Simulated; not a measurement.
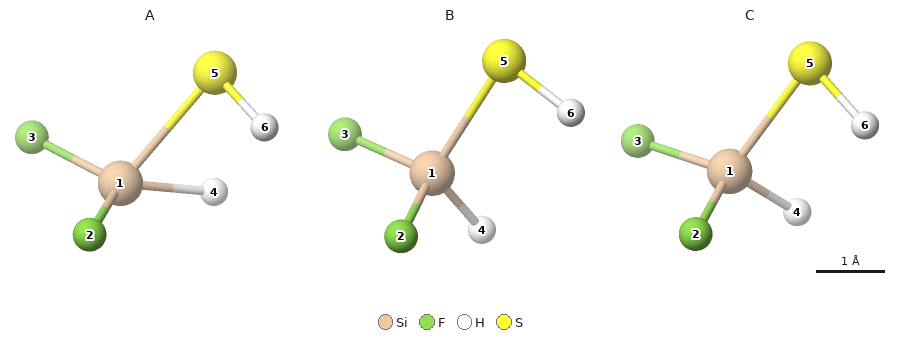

3 geometries from one relaxation of SiH2SF2 (started from a transition state, displaced along its imaginary mode), in shuffled order. The picture is a ball-and-stick view, seen from a free direction.

Level of theory: RKS PBE0-D4/def2-TZVP. (force threshold 0.005 eV/Å; at most 200 steps)

> Put them in the order of the run, from the start to the converged end.

A, C, B. They are steps 0, 2, 10, at +198.8 kJ/mol, +34.4 kJ/mol relative to the last. After 9 accepted moves (10 points after the start) the energy has fallen by 198.8 kJ/mol. Largest force component: 2.7 eV/Å at the start, 0.0036 eV/Å at the end. The line search rejected the trial step at point 6 of the run, counted from 0. H4 moves most after the best rigid fit: 0.75 Å. By element the largest moves are H 0.75 Å, S 0.43 Å, F 0.24 Å, Si 0.23 Å. Among the contacts that change: Si1–H4 1.614 → 1.471 Å, Si1–S5 2.191 → 2.106 Å, Si1–F2 1.629 → 1.584 Å, Si1–F3 1.606 → 1.582 Å. Among the angles between lasting bonds that change: H4–Si1–S5 65.6° → 114.6°, F2–Si1–H4 128.8° → 107.0°, F3–Si1–H4 123.3° → 109.7°.

Timing: the PBE0-D4/def2-TZVP run behind this (6 atoms in its input) took 32 s of wall time on 2 threads of Arm Neoverse V1. Launch command: `dft run in.yaml --threads 2 --pin off --events-out ev --progress --plain --max-ram 4352MiB`. The host was shared, and the program was a development build.
